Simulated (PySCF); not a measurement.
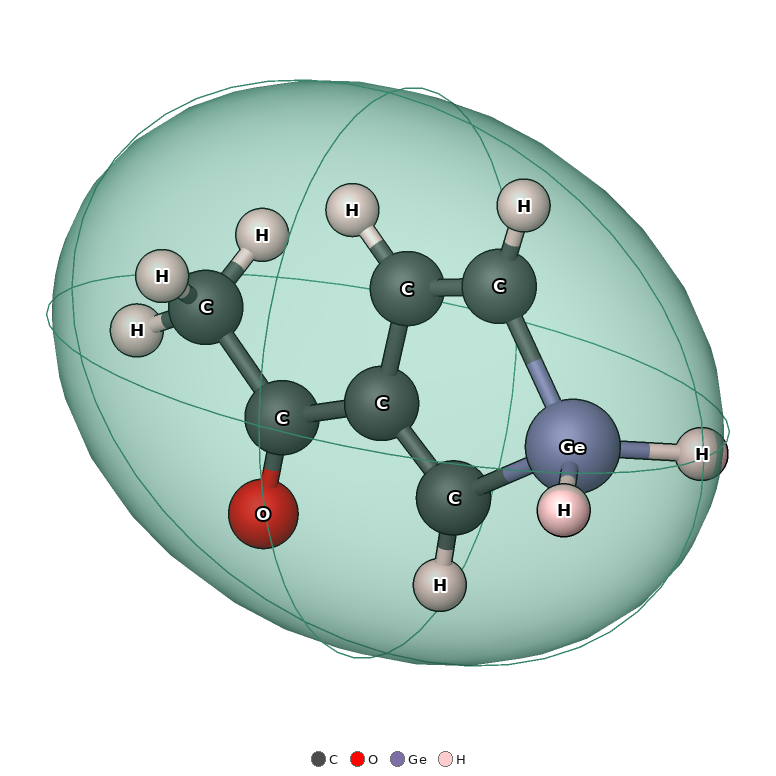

The ellipsoid shows the static dipole polarisability: its half-axes are proportional to the principal values. The geometry was computed by an optimisation with GFN2-xTB. No frequency run is at hand to confirm it as a minimum. Method: B3LYP/def2-SVPD (PySCF 2.14.0).

**Give the principal values, the mean and the anisotropy.**

Principal values 69.0, 99.3, 135.4 bohr³; mean 101.2 bohr³ (15.00 Å³); anisotropy 57.6 bohr³, so the longest axis is 1.96 times the shortest.

The geometry is semi-empirical. Around Ge such bond lengths and angles can be off by a tenth of an ångström or more and by several degrees, and values that hang on the shape move with them.

Cost: the TDDFT B3LYP/def2-SVPD run behind this (16 atoms in its input) took 70 s of wall time on one thread of Arm Neoverse V1, with a peak memory of 0.99 GiB. The host was shared with other jobs, which can slow a run.
